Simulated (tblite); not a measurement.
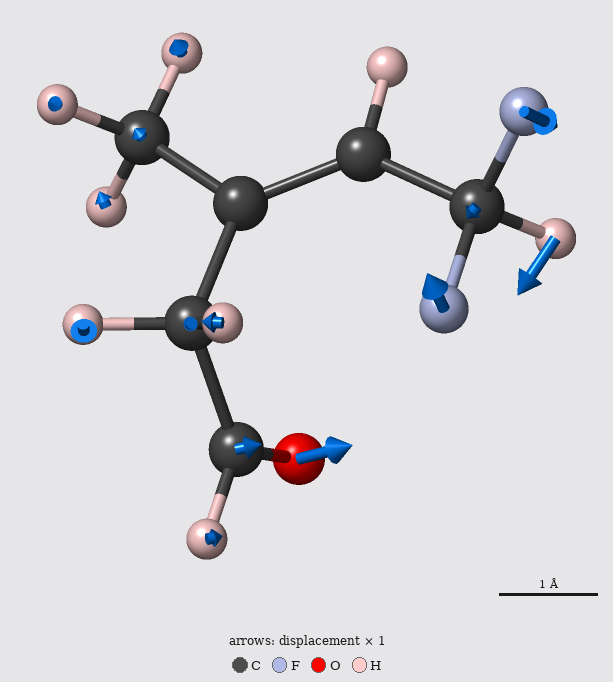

A relaxation of C6H8F2O. The starting structure is drawn; blue arrows show the displacements, at their true length. The two geometries are superimposed by the best rigid fit.

The picture is a ball-and-stick view, seen at a tilt.

Theory: tblite 0.8.0, GFN2-xTB geometry optimisation, gas phase. 

Describe the change and its energy.

Answer. After 91 geometry steps the energy has fallen by 14.8 kJ/mol. The atom that moves furthest after the best rigid fit is an H atom (0.71 Å). Largest moves by element: H 0.71 Å, O 0.67 Å, F 0.65 Å, C 0.27 Å. Near-neighbour distances that change, for instance: C–O 1.227 → 1.197 Å, C–C 1.356 → 1.328 Å, C–H 1.110 → 1.092 Å, C–H 1.087 → 1.103 Å. Among the angles between lasting bonds that change: C–C–H 117.4° → 120.7°, C–C–C 129.5° → 126.7°, C–C–H 108.7° → 106.4°. Groups turn about C–C by about 30°.

The GFN2-xTB geometry optimisation behind this (17 atoms in its input) took 0.95 s (wall time) on one thread of Arm Neoverse N1, with a peak memory of 0.18 GiB. The host was shared with other jobs, which can slow a run.
